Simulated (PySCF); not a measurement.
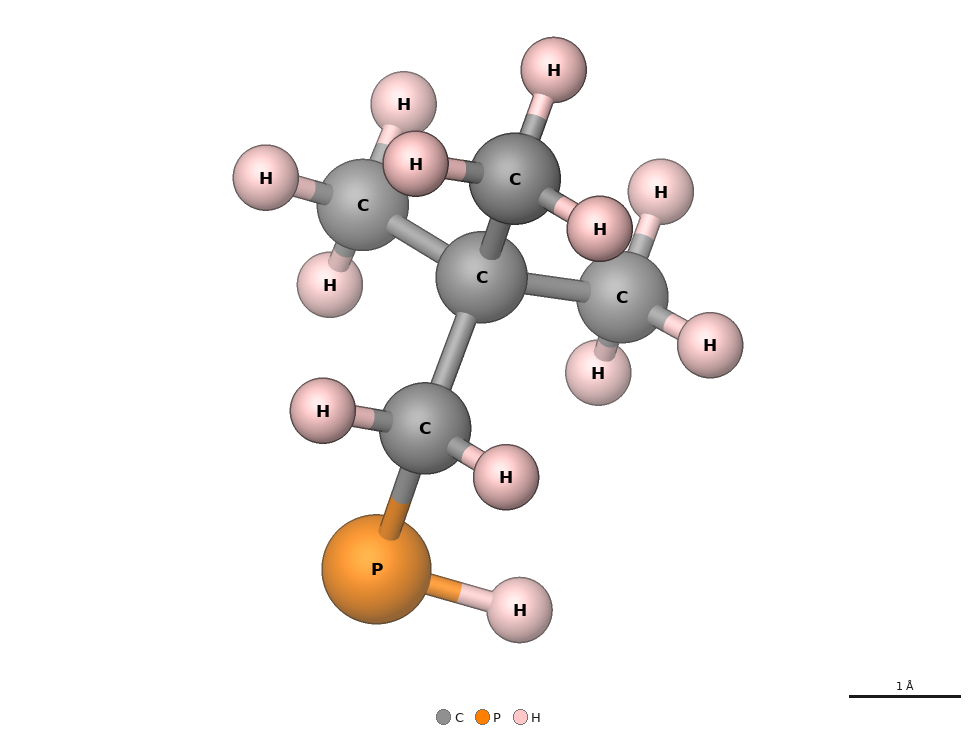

Atoms fade into the background with distance from the viewer. State: charge −1, singlet. The geometry was computed by an optimisation with GFN2-xTB. No frequency run is at hand to confirm it as a minimum. Masses are those of the most abundant isotopes; constants are for the rigid equilibrium geometry.

> What kind of rotor is it, and what are its rotational constants in cm⁻¹?

An asymmetric top (C1): A = 0.147, B = 0.0562, C = 0.0560 cm⁻¹. Ray's parameter κ is −0.99, close to the prolate limit.

Cost: the TDDFT B3LYP/def2-SVPD run behind this (18 atoms in its input) took 31 s of wall time on one thread of AMD EPYC 7R43, with a peak memory of 0.88 GiB. The host was shared, so the time is rough.
